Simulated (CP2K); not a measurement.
# [BF2]+ (SMILES F[B+]F): PBE0/TZV2P-MOLOPT-PBE0-GTH (core potential)

Aim: the vertical singlet–triplet gap of [BF2]+ at PBE0/TZV2P-MOLOPT-PBE0-GTH (core potential), from 2 runs. 

Program for the calculation: CP2K 2026.2.

10 further runs of the same task are left out: 7 that didn't finish, 3 set aside as unsound or not needed. Runs told in other sessions of the task aren't counted.

### Step 1. Starting point

[BF2]+ has 3 atoms, charge +1, and is taken as a singlet. SMILES: `F[B+]F`. Geometry: relaxed at PBE0-D4/def2-TZVP.

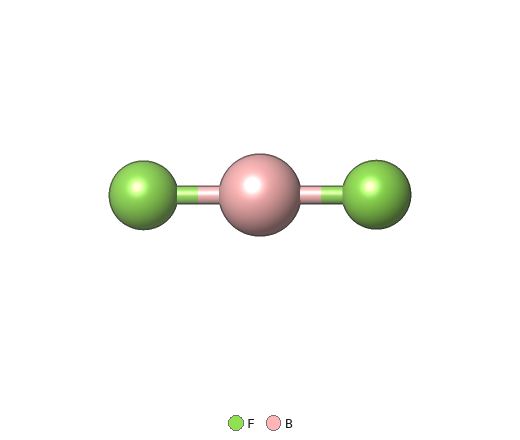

The structure, seen from a chosen angle (fluorine green, boron pink).

### Step 2. The energy at PBE0/TZV2P-MOLOPT-PBE0-GTH (core potential)

gas.inp reads:

```
&force_eval
  method QS
  &dft
    basis_set_file_name BASIS_MOLOPT_UZH
    basis_set_file_name BASIS_ADMM_UZH
    potential_file_name POTENTIAL_UZH
    charge 1
    # Quickstep
    &qs
      method GPW
      eps_default 1.0E-10
    &end qs
    &mgrid
      cutoff 400
      rel_cutoff 50
      ngrids 4
    &end mgrid
    # no periodic images
    &poisson
      periodic NONE
      poisson_solver MULTIPOLE
    &end poisson
    &scf
      scf_guess ATOMIC
      eps_scf 1.0E-06
      max_scf 100
      added_mos 3
      &diagonalization
        algorithm STANDARD
      &end diagonalization
      &mixing
        method DIRECT_P_MIXING
        alpha 0.4
      &end mixing
    &end scf
    &xc
      &xc_functional
        &pbe
          scale_x 0.75
          scale_c 1.0
        &end pbe
      &end xc_functional
      # exact exchange
      &hf
        fraction 0.25
        &screening
          eps_schwarz 1.0E-09
        &end screening
        &memory
          max_memory 1050
        &end memory
      &end hf
    &end xc
    &auxiliary_density_matrix_method
      admm_type ADMMS
      exch_correction_func PBEX
    &end auxiliary_density_matrix_method
    &print
      &moments
        periodic F
        reference COM
        max_moment 1
      &end moments
      &mo ON
        energies T
        occupation_numbers T
        ndigits 6
        &each
          qs_scf 0
        &end each
        add_last NUMERIC
      &end mo
      &hirshfeld OFF
      &end hirshfeld
    &end print
  &end dft
  &subsys
    # vacuum box
    &cell
      abc 7.7 9.3 7.6
      periodic NONE
    &end cell
    &coord
      F      4.179715     5.790520     4.107700
      B      3.850005     4.650000     3.800000
      F      3.520285     3.509480     3.492300
    &end coord
    &kind F
      basis_set ORB TZV2P-MOLOPT-PBE0-GTH-q7
      basis_set AUX_FIT admm-tzp-q7
      potential GTH-PBE0-q7
    &end kind
    &kind B
      basis_set ORB TZV2P-MOLOPT-PBE0-GTH-q3
      basis_set AUX_FIT admm-tzp-q3
      potential GTH-PBE0-q3
    &end kind
  &end subsys
&end force_eval

&global
  project_name gas
  run_type ENERGY
  print_level MEDIUM
&end global
```

Launch:

```bash
$ OMP_NUM_THREADS=1 cp2k.psmp gas.inp > gas.out
```

The program printed:

```text
CP2K| version string:                                       CP2K version 2026.2
[...]
 GLOBAL| Method name                                                        CP2K
[...]
 GLOBAL| Run type                                                         ENERGY
[...]
 DFT| Spin restricted Kohn-Sham (RKS) calculation                            RKS
 DFT| Multiplicity                                                             1
[...]
 DFT| Charge                                                                   1
[...]
 FUNCTIONAL| PBE:
 QS| Method:                                                                 GPW
[...]
 QS| Density cutoff [a.u.]:                                                200.0
[...]
 QS| Relative density cutoff [a.u.]:                                        25.0
[...]
                             - Atoms:                                          3
[...]
                             - Spherical basis functions:                     87
[...]
 Number of electrons:                                                         16
[...]
     1 P_Mix/Diag. 0.40E+00    1.8     2.43059739       -48.2117755085 -4.82E+01
[...]
    15 DIIS/Diag.  0.31E-04    1.3     0.00000069       -50.9185932770 -5.19E-11
  *** SCF run converged in    15 steps ***
[...]
  Overlap energy of the core charge distribution:               0.00000567313173
  Self energy of the core charge distribution:               -137.51956856283206
  Core Hamiltonian energy:                                     37.98779802710123
  Hartree energy:                                              58.63240466677028
  Exchange-correlation energy:                                 -7.67938069299630
  Hartree-Fock Exchange energy:                                -2.33985238821559
  Total energy:                                               -50.91859327704069
[...]
                     Mulliken Population Analysis
 #  Atom  Element  Kind  Atomic population                           Net charge
       1     F        1          6.995756                              0.004244
       2     B        2          2.008490                              0.991510
       3     F        1          6.995754                              0.004246
 # Total charge                             16.000000                  1.000000
[...]
  Dipole moment [Debye]
    X=  0.2710200E-04 Y= -0.2702995E-05 Z= -0.1123919E-05  Total=      0.0000273
 ENERGY| Total FORCE_EVAL ( QS ) energy [hartree]            -50.918593277040685
[...]
```

It took 22 s on 1 thread of Arm Neoverse V1, shared host; peak memory 0.6 GiB.

### Step 3. The triplet

gas.inp reads:

```
&global
  project_name gas
  run_type ENERGY
  print_level MEDIUM
&end global

&force_eval
  method Quickstep
  &dft
    basis_set_file_name BASIS_MOLOPT_UZH
    basis_set_file_name BASIS_ADMM_UZH
    potential_file_name POTENTIAL_UZH
    charge 1
    multiplicity 3
    uks T
    &qs
      method GPW
      eps_default 1.0E-10
    &end qs
    &mgrid
      cutoff 400
      rel_cutoff 50
      ngrids 4
    &end mgrid
    &poisson
      periodic NONE
      poisson_solver MULTIPOLE
    &end poisson
    &scf
      scf_guess ATOMIC
      eps_scf 1.0E-05
      max_scf 40
      &ot ON
        minimizer CG
        preconditioner FULL_ALL
      &end ot
      &outer_scf
        eps_scf 1.0E-05
        max_scf 5
      &end outer_scf
    &end scf
    &xc
      &xc_functional
        &pbe
          scale_x 0.75
          scale_c 1.0
        &end pbe
      &end xc_functional
      &hf
        fraction 0.25
        &screening
          eps_schwarz 1.0E-09
          screen_on_initial_p F
        &end screening
        &interaction_potential
          potential_type COULOMB
        &end interaction_potential
        &memory
          max_memory 1050
        &end memory
      &end hf
    &end xc
    &auxiliary_density_matrix_method
      admm_type ADMMS
      exch_correction_func PBEX
    &end auxiliary_density_matrix_method
    &print
      &moments
        periodic F
        reference COM
        max_moment 1
      &end moments
      &mo_cubes
        nlumo 2
        nhomo -1
        write_cube F
      &end mo_cubes
      &hirshfeld OFF
      &end hirshfeld
    &end print
  &end dft
  &subsys
    &cell
      abc [angstrom] 7.7 9.3 7.6
      periodic NONE
    &end cell
    &coord
      SCALED T
      F    0.54282013   0.62263656   0.54048684
      B    0.50000065   0.50000000   0.50000000
      F    0.45717987   0.37736344   0.45951316
    &end coord
    &kind F
      basis_set ORB TZV2P-MOLOPT-PBE0-GTH-q7
      basis_set AUX_FIT admm-tzp-q7
      potential GTH-PBE0-q7
    &end kind
    &kind B
      basis_set ORB TZV2P-MOLOPT-PBE0-GTH-q3
      basis_set AUX_FIT admm-tzp-q3
      potential GTH-PBE0-q3
    &end kind
  &end subsys
&end force_eval
```

Launch:

```bash
$ OMP_NUM_THREADS=1 cp2k.psmp gas.inp > gas.out
```

The program printed:

```text
CP2K| version string:                                       CP2K version 2026.2
[...]
 GLOBAL| Method name                                                        CP2K
[...]
 GLOBAL| Run type                                                         ENERGY
[...]
 DFT| Spin unrestricted (spin-polarized) Kohn-Sham calculation               UKS
 DFT| Multiplicity                                                             3
[...]
 DFT| Charge                                                                   1
[...]
 FUNCTIONAL| PBE:
 QS| Method:                                                                 GPW
[...]
 QS| Density cutoff [a.u.]:                                                200.0
[...]
 QS| Relative density cutoff [a.u.]:                                        25.0
[...]
                             - Atoms:                                          3
[...]
                             - Spherical basis functions:                     87
[...]
 Number of electrons:                                                          9
[...]
     1 OT CG       0.15E+00    3.8     0.08578320       -48.6527671908 -4.87E+01
[...]
     5 OT CG       0.15E+00    3.4     0.00000829       -50.4996339003 -1.88E-08
  *** SCF run converged in     5 steps ***
[...]
  Overlap energy of the core charge distribution:               0.00000567313125
  Self energy of the core charge distribution:               -137.51956856283206
  Core Hamiltonian energy:                                     37.99253502307624
  Hartree energy:                                              58.88574703519734
  Exchange-correlation energy:                                 -7.56935838432741
  Hartree-Fock Exchange energy:                                -2.28899468453445
  Total energy:                                               -50.49963390028908
[...]
                     Mulliken Population Analysis
 #  Atom  Element  Kind  Atomic population (alpha,beta) Net charge  Spin moment
       1     F        1         3.675732     3.078870     0.245399     0.596862
       2     B        2         1.648447     0.842547     0.509006     0.805900
       3     F        1         3.675821     3.078583     0.245595     0.597238
 # Total charge and spin        9.000000     7.000000     1.000000     2.000000
[...]
  Dipole moment [Debye]
    X= -0.4004613E-02 Y=  0.3729550E-03 Z= -0.1991855E-02  Total=      0.0044882
[...]
 WARNING : did not converge in ot_eigensolver
 number of iterations          299  exceeded maximum
 current gradient / target gradient   6.4316088896765368E-005  /    1.0000000000000001E-005
[...]
 HOMO - LUMO gap [eV] :    2.969282
 ENERGY| Total FORCE_EVAL ( QS ) energy [hartree]            -50.499633900289083
[...]
```

It took 4.3 min on 1 thread of Arm Neoverse V1, shared host; peak memory 0.78 GiB.

### Step 4. Summary of results

At PBE0/TZV2P-MOLOPT-PBE0-GTH (core potential):

```
                                        quantity         value
                           singlet: total energy  -50.91859 Eh
                            singlet: HOMO energy     -22.62 eV
                            singlet: LUMO energy      -8.39 eV
                          singlet: HOMO–LUMO gap      14.23 eV
                           triplet: total energy  -50.49963 Eh
     triplet: HOMO energy (highest over α and β)     -11.91 eV
                                   triplet: ⟨S²⟩         2.011
vertical energy of the triplet above the singlet     11.400 eV
```

At this shape the triplet lies 11.40 eV (1100 kJ/mol) above the singlet.
